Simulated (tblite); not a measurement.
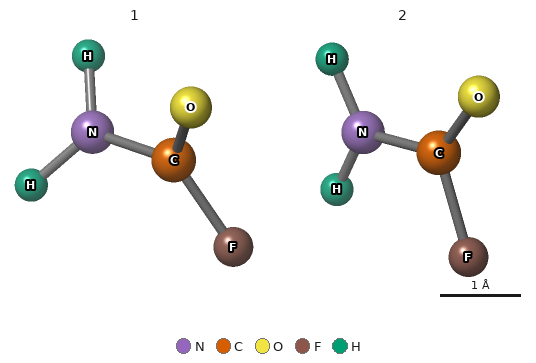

Two geometries of CH₂FNO, drawn at one scale. One is the start of a relaxation, the other its converged end. Style: ball-and-stick. Shown from a free direction.

Level of theory: tblite 0.8.0, GFN2-xTB geometry optimisation, gas phase. 

Which one is relaxed?

Structure 2 is the relaxed one. The atom that moves furthest after the best rigid fit is an H atom (0.57 Å). By element the largest moves are H 0.57 Å, F 0.46 Å, O 0.37 Å, C 0.10 Å, N 0.04 Å. Near-neighbour distances that change, for instance: C–O 1.257 → 1.181 Å, C–N 1.413 → 1.336 Å, H–N 1.063 → 1.005 Å, C–F 1.351 → 1.371 Å. Bond angles that change, for instance: N–C–F 119.3° → 108.9°, N–C–O 121.9° → 130.1°, H–N–H 115.2° → 119.8°. Groups turn about C–N by about 55°. Over 30 geometry steps the energy falls by 98.5 kJ/mol.

Run time: the GFN2-xTB geometry optimisation behind this (6 atoms in its input) needed 0.07 s of wall time on one thread of Arm Neoverse V1, with a peak memory of 0.18 GiB. The host was shared with other jobs, which can slow a run.
